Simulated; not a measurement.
A series of calculations on BNH6S

**1. Relaxation**

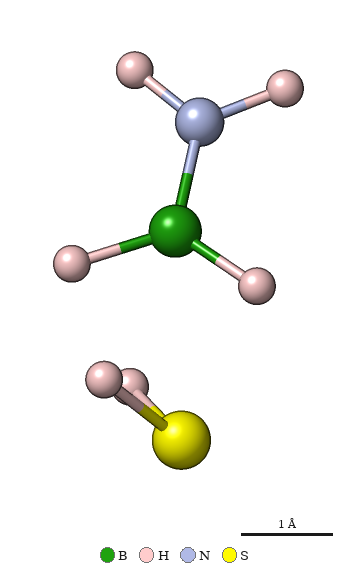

Starting structure of BNH$_{6}$S. A ball-and-stick model, seen from a free direction.

The run was meant to prepare an end point of a later path (reaction) calculation, from a guessed geometry; whether the relaxed structure still is that end point isn't judged here.

The calculation used RKS PBE/def2-SVP.

The input:
```yaml
crystal:
  periodic: [false, false, false]
  atoms:
    - { symbol: B, position_ang: [0.045571, -0.145628, -0.142521] }
    - { symbol: H, position_ang: [-0.057733, -0.648601, 0.946539] }
    - { symbol: "N", position_ang: [1.285607, -0.177306, -0.784331] }
    - { symbol: H, position_ang: [2.130407, -0.560223, -0.359436] }
    - { symbol: H, position_ang: [1.439152, 0.217435, -1.71317] }
    - { symbol: H, position_ang: [-0.924117, 0.291364, -0.728547] }
    - { symbol: S, position_ang: [-0.176239, 2.448106, 1.535257] }
    - { symbol: H, position_ang: [1.094295, 2.571252, 2.009228] }
    - { symbol: H, position_ang: [-0.132344, 1.068799, 1.660082] }
basis:
  gaussian: { orbitals: def2-SVP }
hamiltonian:
  xc: pbe
relax:
  f_tol: 0.03
  max_steps: 50
output:
  orbitals: {}
```

Launched with:
```bash
dft run input.yaml --threads 1 --pin off --max-ram 2048MiB --backend cpu --events-out ev --progress --plain --runs-dir out
```

What does the optimiser find from here?

Answer. The energy falls by 8.67 kJ/mol in 27 accepted moves (31 points after the start). Largest force component: 0.56 eV/Å at the start, 0.026 eV/Å at the end. The line search rejected the trial steps at points 3, 8, 20, 22 of the run, counted from 0. The forces were under the threshold at step 13 (counted from 0), but the run went on from there. The largest move after the best rigid fit is that of H9, 1.33 Å. Largest moves by element: H 1.33 Å, S 0.59 Å, B 0.26 Å, N 0.24 Å. Near-neighbour distances that change, for instance: S7–H9 1.386 → 1.361 Å, B1–H2 1.204 → 1.218 Å, B1–H6 1.214 → 1.219 Å.

The structure at the end:

```xyz
9

B     0.2654   -0.2712   -0.0748
H     0.4322   -0.6601    1.0678
N     1.3315   -0.3185   -0.9724
H     2.2674   -0.6360   -0.7173
H     1.2624   -0.0031   -1.9408
H    -0.8174    0.1284   -0.4659
S     0.1913    2.8676    1.7356
H     0.6188    1.8393    2.5184
H    -0.8471    2.1187    1.2726
```

The end point in the same view:

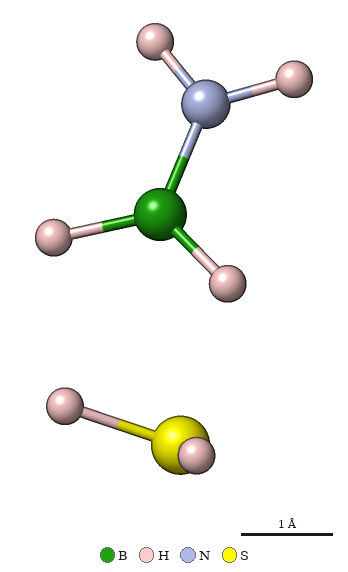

**2. Relaxation**

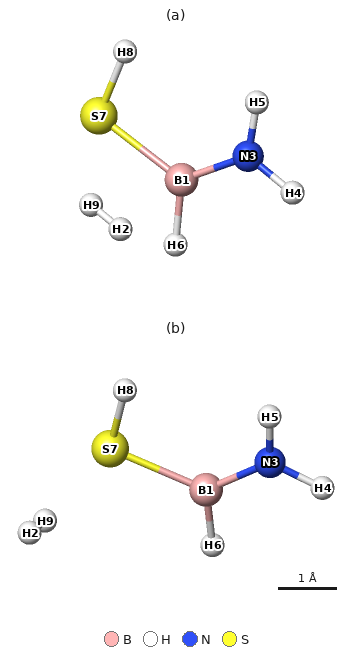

The structure of BNH$_{6}$S before (top) and after (bottom) a relaxation, at one scale.

Style: ball-and-stick. Shown at a tilt.

The run was meant to prepare an end point of a later path (reaction) calculation, from a guessed geometry; whether the relaxed structure still is that end point isn't judged here.

All numbers below come from RKS PBE/def2-SVP.

Input file:
```yaml
crystal:
  periodic: [false, false, false]
  atoms:
    - { symbol: B, position_ang: [0.051913, 0.613103, -0.225824] }
    - { symbol: H, position_ang: [0.023853, -0.564842, 1.866431] }
    - { symbol: "N", position_ang: [1.31316, 0.142479, -0.612089] }
    - { symbol: H, position_ang: [1.434282, -0.753151, -1.08334] }
    - { symbol: H, position_ang: [2.188622, 0.635797, -0.439564] }
    - { symbol: H, position_ang: [-0.95017, -0.023693, -0.475612] }
    - { symbol: S, position_ang: [-0.256783, 2.26039, 0.596598] }
    - { symbol: H, position_ang: [1.046075, 2.647314, 0.730194] }
    - { symbol: H, position_ang: [-0.146351, 0.107803, 2.066308] }
basis:
  gaussian: { orbitals: def2-SVP }
hamiltonian:
  xc: pbe
relax:
  f_tol: 0.03
  max_steps: 50
output:
  orbitals: {}
```

Run as
```bash
dft run input.yaml --threads 1 --pin off --max-ram 2048MiB --backend cpu --events-out ev --progress --plain --runs-dir out
```

Summarise the run.

Answer. After 19 accepted moves (20 points after the start) the energy has fallen by 26.0 kJ/mol. The largest force component goes from 1.9 to 0.023 eV/Å. The line search rejected the trial step at point 7 of the run, counted from 0. The largest move after the best rigid fit is that of H2, 1.87 Å. Largest moves by element: H 1.87 Å, B 0.56 Å, N 0.51 Å, S 0.41 Å. Near-neighbour distances that change, for instance: H2–H9 0.722 → 0.771 Å, B1–S7 1.867 → 1.824 Å.

Limits of the set-up: the start holds two separate molecules, 2.4 Å apart at their closest, whose relative position is a soft coordinate and is computed without a dispersion correction.

**3. Path**

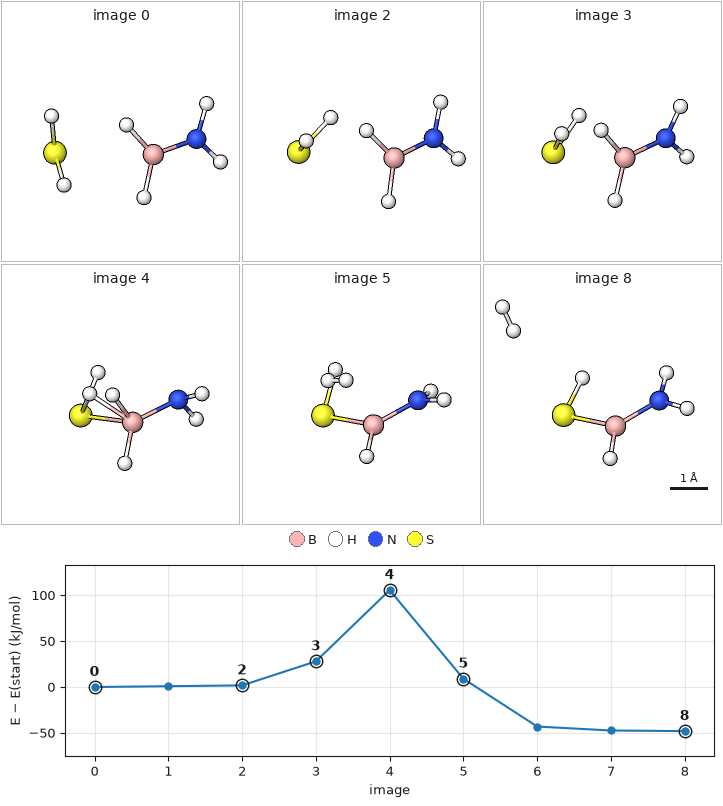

A search for the minimum-energy path of BNH6S, made up at the start of BNH4 and H$_{2}$S by the nudged elastic band. Images are numbered from 0 (start) to 8 (end). A ball-and-stick model, seen at a tilt.

Level of theory: RKS PBE/def2-SVP. Settings: 7 movable images; climbing image; force threshold 0.03 eV/Å; iteration limit 60; starting path through a guess of the saddle point.

> Read off the barrier and say what moves.

Breaking: B–H (1.22 → 4.58 Å), H–S (1.36 → 3.05 Å). Forming: B–S (3.62 → 1.82 Å), H–H (3.07 → 0.77 Å). The highest point, image 4, lies 105.6 kJ/mol above the start and 153.6 kJ/mol above the end; the end is at −48.0 kJ/mol relative to the start. The band is converged.

Limits of the set-up: the start holds two separate molecules, 2.6 Å apart at their closest, whose relative position is a soft coordinate and is computed without a dispersion correction.

Wall time of the runs: PBE/def2-SVP relaxation (2 runs, 9 atoms), 42 to 60 s each; PBE/def2-SVP vibrational analysis, 63 s; PBE/def2-SVP path search (9 atoms), 2.9 min. They ran on one thread of Arm Neoverse V1. The times give a sense of scale, and aren't a controlled comparison. The hosts were shared with other jobs. The program was a development build.
